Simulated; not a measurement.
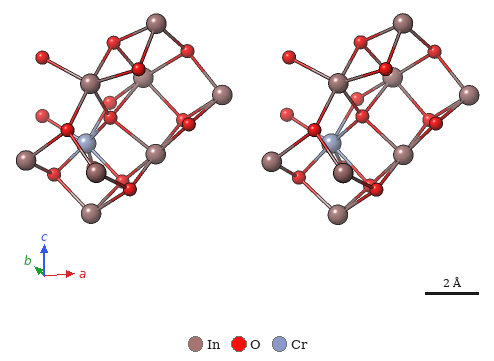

Two geometries of a defect cell of composition In₃₁O₄₈Cr (cell charge −1), drawn at one scale. One is the start of a relaxation, the other its converged end. Style: ball-and-stick. Shown: the atoms within 4.2 Å of the atom that moves most (axes of the cell of the calculation (origin shifted)), slightly off an axis.

All numbers below come from DFT, PBEsol, PAW, plane waves. Settings: plane-wave cutoff 420 eV; k-point mesh 1 × 1 × 1; mesh shifted by (0.25, 0.25, 0.25); collinear spin; atoms relaxed in a fixed cell; force threshold 0.03 eV/Å; at most 80 steps.

**Which of the two is the end point?**

The left one is the relaxed one. The atoms of the start lie slightly off their symmetric places, so part of the fall in energy undoes that. The energy falls by 1.169 eV per cell of the calculation in 4 geometry steps. Largest force component: 0.94 eV/Å at the start, 0.0078 eV/Å at the end. The largest move is that of an O atom, 0.20 Å along [−3 1 −1]. By element the largest moves are O 0.20 Å, In 0.09 Å, Cr 0.07 Å. The lattice vectors keep their values. Near-neighbour distances that change, for instance: Cr–O 2.238 → 2.049 Å, Cr–O 2.215 → 2.052 Å, Cr–O 2.136 → 2.013 Å, In–O 2.147 → 2.250 Å. Among the angles between lasting bonds that change: O–Cr–O 136.1° → 145.6°, In–O–Cr 123.1° → 132.4°, In–O–In 99.8° → 94.6°.

Limits of the set-up: the cell is charged, on a uniform background, and energies carry no finite-size correction.

The PBEsol relaxation behind this (80 atoms in its input) took 8.5 s of wall time on one NVIDIA GB200 GPU, with 8 threads of Arm Neoverse V2. The command was `dft run in.yaml --threads 8 --pin off --max-ram 118750MiB --runs-dir r --events-out ev --progress --plain --backend cuda --devices 0, --max-vram 170GiB`. The host was shared with other jobs. The program was a development build.
